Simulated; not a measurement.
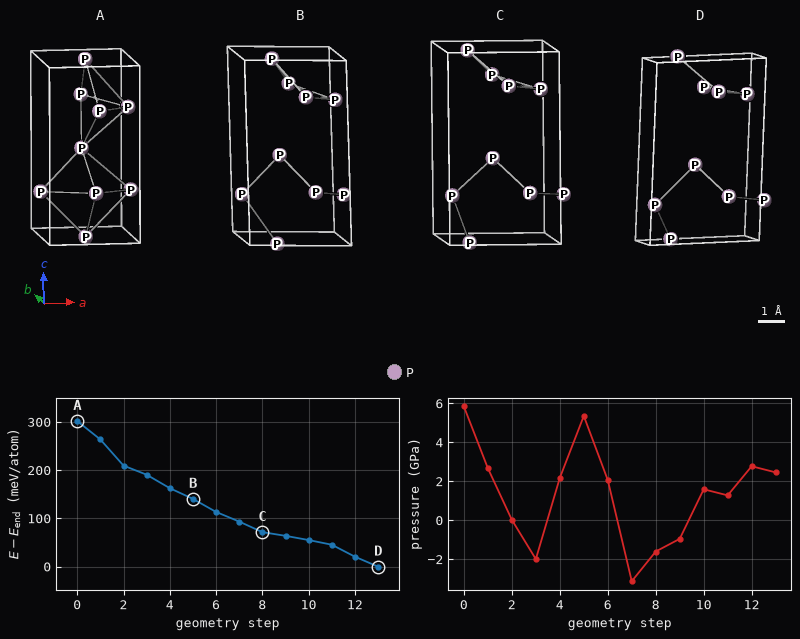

Frames of a relaxation of crystalline P (a generated structure, set up in P1) (coarse preliminary run), marked on the history of the run. Style: ball-and-stick. Shown: the cell of the calculation, slightly off an axis.

The calculation used DFT PBE, scalar-relativistic, plane waves, PAW.

Input
```yaml
crystal:
  lattice:
    - [-3.6601978486, 0.0330825447, -0.0041582655]
    - [-0.004174989, -0.0243594215, -3.5747189792]
    - [0.0661650895, -7.1606640152, -0.048523692]
  atoms:
    - { symbol: P, position: [-0.0241702795, 0.5099232156, 0.7190702758] }
    - { symbol: P, position: [1.0003266507, 0.4971927992, 0.2547111126] }
    - { symbol: P, position: [0.4556930469, 0.4956651094, 0.4955867897] }
    - { symbol: P, position: [0.4963839916, 0.4831323253, -0.0031570747] }
    - { symbol: P, position: [0.5526028024, -0.0071418736, 0.7495669159] }
    - { symbol: P, position: [0.5191637878, 0.0212284241, 0.2842219808] }
basis:
  ecutwfc: 420
kpoints:
  mp_grid: { grid: [6, 6, 4] }
hamiltonian:
  xc: pbe
scf:
  occupations: { method: gaussian, width: 0.2 }
  lower_state_search: "off"
output:
  forces: true
  stress: true
  eigenvalues: true
relax:
  adjacent_minimum: "off"
  f_tol: 0.025
  max_steps: 60
  cell: { stress_tol: 0.25 }
```

Launched with:
```bash
dft run input.yaml --threads 1 --pin off --max-ram 2560MiB --backend cpu --events-out ev --progress --plain --runs-dir out
```

Q: What happens along the run?

A: The run was cut off at its time limit before the relaxation converged, so the last structure is only a point on the way. The energy falls by 302 meV per atom in 13 geometry steps. Largest force component: 0.85 eV/Å at the start, 0.57 eV/Å at the end. The pressure goes from 5.84 to 2.46 GPa. P4 moves most relative to the cell: 1.11 Å roughly along [−3 2 0]. Cell: a 3.660 → 4.458 Å (+21.8 %), b 3.575 → 3.266 Å (−8.6 %), c 7.161 → 7.570 Å (+5.7 %), α 89.2° → 103.4°, β 91.0° → 89.3°, γ 89.9° → 87.0°. Volume +14.2 %. Among the contacts that change: P2–P4 4.486 → 2.463 Å, P2–P4 (another image) 2.587 → 4.090 Å, P4–P6 2.621 → 4.032 Å, P1–P3 2.399 → 3.530 Å. New bonds form, among them: P2–P4 (another periodic image) (4.49 → 2.46 Å). Bonds break, among them: P1–P3 (2.40 → 3.53 Å), P1–P3 (2.47 → 3.50 Å), P2–P4 (2.59 → 4.09 Å), P3–P5 (2.56 → 3.40 Å). Bond angles that change, for instance: P4–P2–P6 124.1° → 88.2°, P1–P5–P4 65.6° → 94.8°, P2–P6–P3 64.3° → 88.2°. The space group stays P1 (No. 1). From step 0 to 5: P atoms move most (0.61 Å), volume +7.4 %, energy −162 meV per atom. From step 5 to 8: P4 moves most (0.46 Å), volume +12.8 %, energy −69.0 meV per atom. From step 8 to 13: P atoms move most (0.43 Å), volume −5.7 %, energy −71.6 meV per atom.

Timing: the PBE cell relaxation behind this (6 atoms in its input) was stopped at its time limit after 6.8 min of wall time on one thread of Intel Xeon at 2.5 GHz (Skylake/Cascade Lake), with a peak memory of 0.42 GiB. The host was shared, and the program was a development build.
